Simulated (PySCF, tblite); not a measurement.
# C7H9Cl, a complex of two parts: infrared bands, NMR shifts, interaction energy, core binding energies and electronic excitations, part 2 of 4

tblite 0.8.0 and PySCF 2.14.0. Atoms count from 0, parts from 1.

## (5) Interaction energy: PBE0-D3(BJ)/def2-SVPD

What the job is given:

```
{"job": {"kind": "inter", "xc": "PBE0", "basis": "def2-SVPD", "disp": "d3bj", "pairs": false}, "charge": 0, "multiplicity": 1, "parts": [{"atoms": "0-11", "charge": 0, "multiplicity": 1}, {"atoms": "12-16", "charge": 0, "multiplicity": 1}]}
C     -2.879546    -0.018735    -0.332045
C     -1.443946    -0.068982    -0.195463
C     -0.241864    -0.129666    -0.105116
C      1.127863    -0.163127     0.016477
C      2.317170    -0.556588    -0.358619
C      2.294614     0.367439     0.815391
H     -3.350088    -0.550336     0.495715
H     -3.185292    -0.484211    -1.269622
H     -3.221238     1.017001    -0.321226
H      2.934694    -1.118156    -1.013263
H      2.477410    -0.020460     1.812646
H      2.595810     1.403609     0.693374
C      0.345724     1.091788    -3.408048
Cl     1.094529    -0.478565    -3.752401
H     -0.371783     1.305374    -4.194418
H     -0.144815     1.023129    -2.441087
H      1.128670     1.843436    -3.390180
```

With the program's defaults for keys left out, this is: PBE0-D3(BJ)/def2-SVPD interaction energy, counterpoise and uncorrected, gas phase.

The program printed:

```text
part 1, own basis, geometry of the cluster
coarse grid: 10240 points
cycle   1  E = -231.5854669009  dE =  9.580e-01  |g| = 3.212e-01  |ddm| = 9.988e+00
cycle   2  E = -231.5928477566  dE = -7.381e-03  |g| = 2.824e-01  |ddm| = 3.303e+00
cycle   3  E = -231.6133274654  dE = -2.048e-02  |g| = 9.445e-02  |ddm| = 9.298e-01
cycle   4  E = -231.6151117965  dE = -1.784e-03  |g| = 4.303e-02  |ddm| = 2.209e-01
cycle   5  E = -231.6155580366  dE = -4.462e-04  |g| = 8.203e-03  |ddm| = 9.303e-02
cycle   6  E = -231.6155718900  dE = -1.385e-05  |g| = 3.304e-03  |ddm| = 2.984e-02
cycle   7  E = -231.6155744396  dE = -2.550e-06  |g| = 1.111e-03  |ddm| = 1.150e-02
final grid: 99480 points
cycle   8  E = -231.6527525295  dE = -2.079e-05  |g| = 6.316e-03  |ddm| = 1.146e-01
cycle   9  E = -231.6527486099  dE =  3.920e-06  |g| = 7.445e-03  |ddm| = 3.405e-02
cycle  10  E = -231.6527625060  dE = -1.390e-05  |g| = 1.700e-03  |ddm| = 1.741e-02
cycle  11  E = -231.6527633603  dE = -8.544e-07  |g| = 2.474e-04  |ddm| = 4.464e-03
cycle  12  E = -231.6527633729  dE = -1.254e-08  |g| = 1.130e-04  |ddm| = 6.881e-04
cycle  13  E = -231.6527633754  dE = -2.508e-09  |g| = 5.668e-05  |ddm| = 2.834e-04
cycle  14  E = -231.6527633761  dE = -7.802e-10  |g| = 7.615e-06  |ddm| = 1.385e-04
converged SCF energy = -231.6527633761

part 2, own basis, geometry of the cluster
coarse grid: 4576 points
cycle   1  E = -499.6819768224  dE = -1.925e-02  |g| = 1.479e-01  |ddm| = 2.245e+00
cycle   2  E = -499.6851121068  dE = -3.135e-03  |g| = 1.216e-01  |ddm| = 4.000e-01
cycle   3  E = -499.6892432172  dE = -4.131e-03  |g| = 2.296e-02  |ddm| = 1.867e-01
cycle   4  E = -499.6893523910  dE = -1.092e-04  |g| = 1.010e-02  |ddm| = 3.314e-02
cycle   5  E = -499.6893781286  dE = -2.574e-05  |g| = 1.250e-03  |ddm| = 1.354e-02
cycle   6  E = -499.6893785353  dE = -4.066e-07  |g| = 2.548e-04  |ddm| = 2.258e-03
final grid: 39072 points
cycle   7  E = -499.7401106934  dE = -7.508e-06  |g| = 4.376e-03  |ddm| = 1.943e-02
cycle   8  E = -499.7401094555  dE =  1.238e-06  |g| = 4.909e-03  |ddm| = 1.105e-02
cycle   9  E = -499.7401155779  dE = -6.122e-06  |g| = 5.370e-04  |ddm| = 5.996e-03
cycle  10  E = -499.7401156601  dE = -8.221e-08  |g| = 3.621e-05  |ddm| = 7.448e-04
cycle  11  E = -499.7401156604  dE = -2.893e-10  |g| = 1.199e-05  |ddm| = 6.551e-05
converged SCF energy = -499.7401156604

part 1, own basis, relaxed alone
coarse grid: 10240 points
cycle   1  E = -231.5854001479  dE =  9.587e-01  |g| = 3.214e-01  |ddm| = 9.866e+00
cycle   2  E = -231.5927541279  dE = -7.354e-03  |g| = 2.828e-01  |ddm| = 3.242e+00
cycle   3  E = -231.6133079116  dE = -2.055e-02  |g| = 9.406e-02  |ddm| = 9.511e-01
cycle   4  E = -231.6150712912  dE = -1.763e-03  |g| = 4.309e-02  |ddm| = 2.244e-01
cycle   5  E = -231.6155180722  dE = -4.468e-04  |g| = 8.311e-03  |ddm| = 9.484e-02
cycle   6  E = -231.6155323853  dE = -1.431e-05  |g| = 3.307e-03  |ddm| = 2.939e-02
cycle   7  E = -231.6155349310  dE = -2.546e-06  |g| = 1.127e-03  |ddm| = 1.152e-02
final grid: 99480 points
cycle   8  E = -231.6527169503  dE = -2.071e-05  |g| = 6.379e-03  |ddm| = 1.124e-01
cycle   9  E = -231.6527126337  dE =  4.317e-06  |g| = 7.586e-03  |ddm| = 3.467e-02
cycle  10  E = -231.6527270665  dE = -1.443e-05  |g| = 1.742e-03  |ddm| = 1.786e-02
cycle  11  E = -231.6527279637  dE = -8.972e-07  |g| = 2.478e-04  |ddm| = 4.674e-03
cycle  12  E = -231.6527279763  dE = -1.257e-08  |g| = 1.123e-04  |ddm| = 7.024e-04
cycle  13  E = -231.6527279788  dE = -2.446e-09  |g| = 5.750e-05  |ddm| = 2.929e-04
cycle  14  E = -231.6527279796  dE = -8.063e-10  |g| = 7.640e-06  |ddm| = 1.393e-04
converged SCF energy = -231.6527279796

part 2, own basis, relaxed alone
coarse grid: 4576 points
cycle   1  E = -499.6819216487  dE = -2.287e-02  |g| = 1.479e-01  |ddm| = 2.243e+00
cycle   2  E = -499.6850163750  dE = -3.095e-03  |g| = 1.221e-01  |ddm| = 4.004e-01
cycle   3  E = -499.6891846752  dE = -4.168e-03  |g| = 2.333e-02  |ddm| = 1.873e-01
cycle   4  E = -499.6892982779  dE = -1.136e-04  |g| = 1.012e-02  |ddm| = 3.354e-02
cycle   5  E = -499.6893241509  dE = -2.587e-05  |g| = 1.246e-03  |ddm| = 1.357e-02
cycle   6  E = -499.6893245546  dE = -4.037e-07  |g| = 2.554e-04  |ddm| = 2.256e-03
final grid: 39072 points
cycle   7  E = -499.7401427632  dE = -7.535e-06  |g| = 4.369e-03  |ddm| = 1.885e-02
cycle   8  E = -499.7401415200  dE =  1.243e-06  |g| = 4.907e-03  |ddm| = 1.112e-02
cycle   9  E = -499.7401476418  dE = -6.122e-06  |g| = 5.390e-04  |ddm| = 5.991e-03
cycle  10  E = -499.7401477246  dE = -8.277e-08  |g| = 3.691e-05  |ddm| = 7.489e-04
cycle  11  E = -499.7401477249  dE = -2.965e-10  |g| = 1.209e-05  |ddm| = 6.806e-05
converged SCF energy = -499.7401477249

cluster
final grid: 138552 points
cycle   1  E = -731.3948382284  dE = -2.821e-03  |g| = 2.468e-02  |ddm| = 2.602e+00
cycle   2  E = -731.3944947413  dE =  3.435e-04  |g| = 4.320e-02  |ddm| = 2.077e-01
cycle   3  E = -731.3950136520  dE = -5.189e-04  |g| = 5.758e-03  |ddm| = 1.167e-01
cycle   4  E = -731.3950218765  dE = -8.224e-06  |g| = 1.899e-03  |ddm| = 1.623e-02
cycle   5  E = -731.3950225458  dE = -6.693e-07  |g| = 1.017e-03  |ddm| = 5.499e-03
cycle   6  E = -731.3950227930  dE = -2.472e-07  |g| = 3.129e-04  |ddm| = 2.559e-03
cycle   7  E = -731.3950228182  dE = -2.523e-08  |g| = 5.287e-05  |ddm| = 7.850e-04
cycle   8  E = -731.3950228190  dE = -7.612e-10  |g| = 1.225e-05  |ddm| = 1.564e-04
converged SCF energy = -731.3950228190

part 1 in the basis of the cluster
final grid: 138552 points
cycle   1  E = -231.6535474274  dE = -7.842e-04  |g| = 2.413e-03  |ddm| = 1.562e+00
cycle   2  E = -231.6535512453  dE = -3.818e-06  |g| = 1.159e-03  |ddm| = 1.007e-01
cycle   3  E = -231.6535512966  dE = -5.127e-08  |g| = 1.178e-03  |ddm| = 9.379e-03
cycle   4  E = -231.6535516198  dE = -3.232e-07  |g| = 4.194e-04  |ddm| = 3.438e-03
cycle   5  E = -231.6535516626  dE = -4.275e-08  |g| = 6.714e-05  |ddm| = 1.178e-03
cycle   6  E = -231.6535516637  dE = -1.089e-09  |g| = 2.544e-05  |ddm| = 1.925e-04
cycle   7  E = -231.6535516638  dE = -1.619e-10  |g| = 8.758e-06  |ddm| = 8.311e-05
converged SCF energy = -231.6535516638

part 2 in the basis of the cluster
final grid: 138552 points
cycle   1  E = -499.7410118558  dE = -8.971e-04  |g| = 1.853e-03  |ddm| = 1.731e+00
cycle   2  E = -499.7410132786  dE = -1.423e-06  |g| = 6.096e-04  |ddm| = 6.728e-02
cycle   3  E = -499.7410133344  dE = -5.577e-08  |g| = 4.301e-04  |ddm| = 4.314e-03
cycle   4  E = -499.7410133818  dE = -4.739e-08  |g| = 8.962e-05  |ddm| = 7.767e-04
cycle   5  E = -499.7410133840  dE = -2.228e-09  |g| = 1.144e-05  |ddm| = 1.527e-04
cycle   6  E = -499.7410133840  dE = -2.797e-11  |g| = 1.746e-06  |ddm| = 2.912e-05
converged SCF energy = -499.7410133840

Interaction energy (kcal/mol)
  counterpoise       -2.367
  uncorrected        -3.425
  dispersion part    -2.079
  deformation        -0.001
  binding            -2.368

Decomposition of the uncorrected value (kcal/mol)
  electrostatic      -1.999
  Pauli               2.540
  orbital            -1.886
  dispersion         -2.079

Charge of each part in the cluster: 0.006 -0.006
```

Run time: 1.8 min. Hardware: 1 thread of Arm Neoverse N1, shared host; peak memory 0.67 GiB.

Contacts at this geometry (a selection, picked against the atoms' radii; other short pairs can be missing):

| atoms | distance (Å) | kind (by distance and angle) | angle (°) |
| --- | --- | --- | --- |
| C2···H15 | 2.61 | inside the van der Waals sum | – |

The decomposition goes in steps from the parts' own densities: electrostatics between them unchanged, then the rise on making their orbitals orthogonal (called Pauli here; it holds the exchange-correlation between the parts too, so it can be small or negative at long range), then orbital relaxation, then the dispersion term. Charges of the parts share the cluster's density out in proportion to the parts' own densities.

The SCF energies in the log hold no dispersion term; the tabulated energies do.

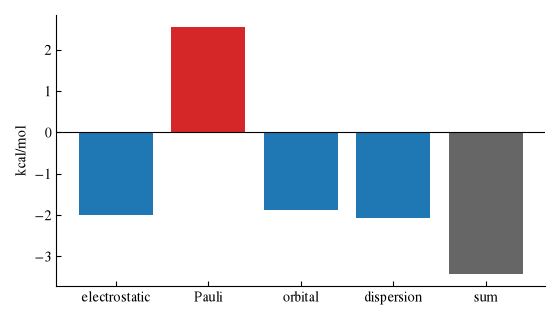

The terms of the uncorrected interaction energy.

The parts:

| part | SMILES | deformation (kcal/mol) | HOMO alone (eV) | charge in the cluster (e) |
| --- | --- | --- | --- | --- |
| 1 | CC#CC1=CC1 | -0.02 | -6.56 | 0.006 |
| 2 | CCl | 0.02 | -8.54 | -0.006 |

A deformation below zero shows that the part was relaxed at another level.

## (6) Core-electron binding energies: SCAN, X2C

Settings changed since step 5:

```diff
@@ -1,2 +1,2 @@
-{"job": {"kind": "inter", "xc": "PBE0", "basis": "def2-SVPD", "disp": "d3bj", "pairs": false}, "charge": 0, "multiplicity": 1, "parts": [{"atoms": "0-11", "charge": 0, "multiplicity": 1}, {"atoms": "12-16", "charge": 0, "multiplicity": 1}]}
+{"job": {"kind": "xps", "holes": 3}, "charge": 0, "multiplicity": 1, "parts": [{"atoms": "0-11", "charge": 0, "multiplicity": 1}, {"atoms": "12-16", "charge": 0, "multiplicity": 1}]}
 C     -2.879546    -0.018735    -0.332045
```

Level: delta-SCF UKS SCAN, pcX-2 on the ionised atom, pcseg-1 elsewhere, spin-free X2C.

The program printed:

```text
ground state, core basis on atom 1 (C), 192 functions
  cycle   1  E = -733.33592990  |g| = 4.95e-01
  cycle   2  E = -733.32899889  |g| = 5.09e-01
  cycle   3  E = -733.39857924  |g| = 1.73e-01
  cycle   4  E = -733.40535247  |g| = 6.44e-02
  cycle   5  E = -733.40632521  |g| = 1.90e-02
  cycle   6  E = -733.40639505  |g| = 1.02e-02
  cycle   7  E = -733.40642226  |g| = 3.47e-03
  cycle   8  E = -733.40642556  |g| = 8.35e-04
  cycle   9  E = -733.40642529  |g| = 1.88e-04
  E(ground) = -733.42422127 Eh
hole in C 1s of atom 1
  cycle   1  E = -722.15110230  |g| = 1.52e+00
  cycle   2  E = -718.51626074  |g| = 2.59e+00
  cycle   3  E = -722.28520532  |g| = 8.30e-01
  cycle   4  E = -722.51606321  |g| = 6.75e-01
  cycle   5  E = -722.72232422  |g| = 2.26e-01
  cycle   6  E = -722.74699374  |g| = 5.78e-02
  cycle   7  E = -722.74872223  |g| = 2.62e-02
  cycle   8  E = -722.74918753  |g| = 1.67e-02
  cycle   9  E = -722.74945835  |g| = 8.62e-03
  cycle  10  E = -722.74965197  |g| = 7.63e-03
  cycle  11  E = -722.74981585  |g| = 5.11e-03
  cycle  12  E = -722.74990006  |g| = 3.81e-03
  cycle  13  E = -722.74994753  |g| = 2.54e-03
  cycle  14  E = -722.74997731  |g| = 1.63e-03
  cycle  15  E = -722.74999134  |g| = 9.21e-04
  cycle  16  E = -722.74999277  |g| = 5.51e-04
  cycle  17  E = -722.74999269  |g| = 4.11e-04
  E(ion) = -722.76645857 Eh   <S^2> = 0.9091   hole on atom = 1.000   binding energy = 290.012 eV
ground state, core basis on atom 2 (C), 192 functions
  cycle   1  E = -733.40656922  |g| = 6.45e-02
  cycle   2  E = -733.40485651  |g| = 8.51e-02
  cycle   3  E = -733.40607275  |g| = 5.21e-02
  cycle   4  E = -733.40681969  |g| = 9.93e-03
  cycle   5  E = -733.40684689  |g| = 7.08e-04
  cycle   6  E = -733.40684779  |g| = 3.12e-04
  E(ground) = -733.42484905 Eh
hole in C 1s of atom 2
  cycle   1  E = -722.15755771  |g| = 1.52e+00
  cycle   2  E = -715.70863104  |g| = 2.93e+00
  cycle   3  E = -721.14078840  |g| = 1.23e+00
  cycle   4  E = -722.60647858  |g| = 4.83e-01
  cycle   5  E = -722.63643778  |g| = 4.08e-01
  cycle   6  E = -722.73352568  |g| = 9.92e-02
  cycle   7  E = -722.73887093  |g| = 4.99e-02
  cycle   8  E = -722.74045880  |g| = 1.85e-02
  cycle   9  E = -722.74075648  |g| = 1.27e-02
  cycle  10  E = -722.74100700  |g| = 8.98e-03
  cycle  11  E = -722.74122454  |g| = 7.55e-03
  cycle  12  E = -722.74157239  |g| = 6.46e-03
  cycle  13  E = -722.74181236  |g| = 3.66e-03
  cycle  14  E = -722.74184411  |g| = 2.09e-03
  cycle  15  E = -722.74184981  |g| = 1.50e-03
  cycle  16  E = -722.74185328  |g| = 7.37e-04
  cycle  17  E = -722.74185314  |g| = 3.70e-04
  E(ion) = -722.75835776 Eh   <S^2> = 0.9196   hole on atom = 1.000   binding energy = 290.250 eV
ground state, core basis on atom 12 (C), 192 functions
  cycle   1  E = -733.40282890  |g| = 5.97e-02
  cycle   2  E = -733.40246027  |g| = 4.45e-02
  cycle   3  E = -733.40211493  |g| = 5.66e-02
  cycle   4  E = -733.40294156  |g| = 1.02e-02
  cycle   5  E = -733.40297096  |g| = 2.95e-03
  cycle   6  E = -733.40297342  |g| = 9.46e-04
  cycle   7  E = -733.40297316  |g| = 1.06e-04
  E(ground) = -733.41947709 Eh
hole in C 1s of atom 12
  cycle   1  E = -722.11235910  |g| = 1.50e+00
  cycle   2  E = -718.85057447  |g| = 2.52e+00
  cycle   3  E = -720.44652309  |g| = 1.22e+00
  cycle   4  E = -721.40218855  |g| = 1.00e+00
  cycle   5  E = -722.60685179  |g| = 3.37e-01
  cycle   6  E = -722.60318030  |g| = 3.34e-01
  cycle   7  E = -722.66275867  |g| = 1.18e-01
  cycle   8  E = -722.66937428  |g| = 5.77e-02
  cycle   9  E = -722.67051335  |g| = 3.95e-02
  cycle  10  E = -722.67110487  |g| = 2.69e-02
  cycle  11  E = -722.67153324  |g| = 7.55e-03
  cycle  12  E = -722.67157355  |g| = 1.68e-03
  cycle  13  E = -722.67157499  |g| = 6.75e-04
  cycle  14  E = -722.67157625  |g| = 3.28e-04
  E(ion) = -722.68378088 Eh   <S^2> = 0.7780   hole on atom = 1.000   binding energy = 292.133 eV

== part 1 alone, relaxed ==
ground state, core basis on atom 1 (C), 145 functions
  cycle   1  E = -231.96824643  |g| = 4.64e-01
  cycle   2  E = -231.95815161  |g| = 4.87e-01
  cycle   3  E = -232.02254604  |g| = 1.56e-01
  cycle   4  E = -232.02810968  |g| = 5.55e-02
  cycle   5  E = -232.02877912  |g| = 1.91e-02
  cycle   6  E = -232.02885269  |g| = 9.01e-03
  cycle   7  E = -232.02887530  |g| = 3.48e-03
  cycle   8  E = -232.02887798  |g| = 5.32e-04
  cycle   9  E = -232.02887708  |g| = 1.42e-04
  E(ground) = -232.04013916 Eh
hole in C 1s of atom 1
  cycle   1  E = -220.77660202  |g| = 1.52e+00
  cycle   2  E = -218.33554163  |g| = 2.49e+00
  cycle   3  E = -220.99507618  |g| = 7.67e-01
  cycle   4  E = -221.18363645  |g| = 5.38e-01
  cycle   5  E = -221.32913091  |g| = 2.85e-01
  cycle   6  E = -221.36685837  |g| = 9.35e-02
  cycle   7  E = -221.37139071  |g| = 3.04e-02
  cycle   8  E = -221.37195010  |g| = 1.89e-02
  cycle   9  E = -221.37225045  |g| = 8.47e-03
  cycle  10  E = -221.37252209  |g| = 7.30e-03
  cycle  11  E = -221.37268596  |g| = 5.80e-03
  cycle  12  E = -221.37280939  |g| = 3.37e-03
  cycle  13  E = -221.37285825  |g| = 2.09e-03
  cycle  14  E = -221.37287256  |g| = 1.37e-03
  cycle  15  E = -221.37287686  |g| = 6.71e-04
  cycle  16  E = -221.37287767  |g| = 4.04e-04
  E(ion) = -221.38292990 Eh   <S^2> = 0.9153   hole on atom = 1.000   binding energy = 289.997 eV
ground state, core basis on atom 2 (C), 145 functions
  cycle   1  E = -232.02922677  |g| = 6.40e-02
  cycle   2  E = -232.02768856  |g| = 8.08e-02
  cycle   3  E = -232.02866184  |g| = 5.36e-02
  cycle   4  E = -232.02945557  |g| = 9.97e-03
  cycle   5  E = -232.02948313  |g| = 8.20e-04
  cycle   6  E = -232.02948316  |g| = 4.69e-04
  E(ground) = -232.04085443 Eh
hole in C 1s of atom 2
  cycle   1  E = -220.78417448  |g| = 1.52e+00
  cycle   2  E = -219.38806874  |g| = 2.18e+00
  cycle   3  E = -221.10644208  |g| = 6.97e-01
  cycle   4  E = -221.25414408  |g| = 4.40e-01
  cycle   5  E = -221.34624933  |g| = 1.81e-01
  cycle   6  E = -221.35778344  |g| = 9.94e-02
  cycle   7  E = -221.36383783  |g| = 3.02e-02
  cycle   8  E = -221.36454819  |g| = 1.22e-02
  cycle   9  E = -221.36492415  |g| = 9.94e-03
  cycle  10  E = -221.36525851  |g| = 9.04e-03
  cycle  11  E = -221.36563530  |g| = 7.06e-03
  cycle  12  E = -221.36595824  |g| = 3.79e-03
  cycle  13  E = -221.36597831  |g| = 1.98e-03
  cycle  14  E = -221.36599644  |g| = 9.63e-04
  cycle  15  E = -221.36599759  |g| = 6.40e-04
  cycle  16  E = -221.36599826  |g| = 3.31e-04
  E(ion) = -221.37581818 Eh   <S^2> = 0.9239   hole on atom = 1.000   binding energy = 290.210 eV

== part 2 alone, relaxed ==
ground state, core basis on atom 0 (C), 78 functions
  cycle   1  E = -501.38750391  |g| = 2.17e-01
  cycle   2  E = -501.39051869  |g| = 1.91e-01
  cycle   3  E = -501.40017140  |g| = 3.25e-02
  cycle   4  E = -501.40032474  |g| = 1.94e-02
  cycle   5  E = -501.40042586  |g| = 3.42e-03
  cycle   6  E = -501.40042889  |g| = 4.72e-04
  E(ground) = -501.40289319 Eh
hole in C 1s of atom 0
  cycle   1  E = -490.09965513  |g| = 1.50e+00
  cycle   2  E = -489.33225326  |g| = 1.87e+00
  cycle   3  E = -490.57629102  |g| = 4.01e-01
  cycle   4  E = -490.64014196  |g| = 1.42e-01
  cycle   5  E = -490.65140300  |g| = 2.37e-02
  cycle   6  E = -490.65171602  |g| = 6.10e-03
  cycle   7  E = -490.65175172  |g| = 2.86e-03
  cycle   8  E = -490.65176228  |g| = 1.60e-03
  cycle   9  E = -490.65176605  |g| = 3.00e-04
  E(ion) = -490.65031216 Eh   <S^2> = 0.7766   hole on atom = 1.000   binding energy = 292.593 eV
```

Run time: 2.3 min. Hardware: 1 thread of Arm Neoverse N1, shared host; peak memory 0.49 GiB.

Binding energies by hole, beside the orbital energy of the ground state; the difference holds orbital relaxation and, for a density functional, its self-interaction error:

| hole | stands for | environment | ΔSCF (eV) | −ε (eV) | ⟨S²⟩ |
| --- | --- | --- | --- | --- | --- |
| C1s on C1 | C1 | carbon bonded to 2 C | 290.01 (doubtful) | 273.9 | 0.909 |
| C1s on C2 | C2 | carbon bonded to 2 C | 290.25 (doubtful) | 273.7 | 0.920 |
| C1s on C12 | C12 | carbon bonded to Cl, 3 H | 292.13 | 274.9 | 0.778 |

Doubtful: the ion did not converge, its hole moved, or its ⟨S²⟩ is well above 0.75.

Against the parts alone, each relaxed by itself:

| hole | alone (eV) | in the cluster | change (eV) |
| --- | --- | --- | --- |
| C1s on C12 | 292.59 | 292.13 | -0.46 |

(Continued in part 3 of 4.)
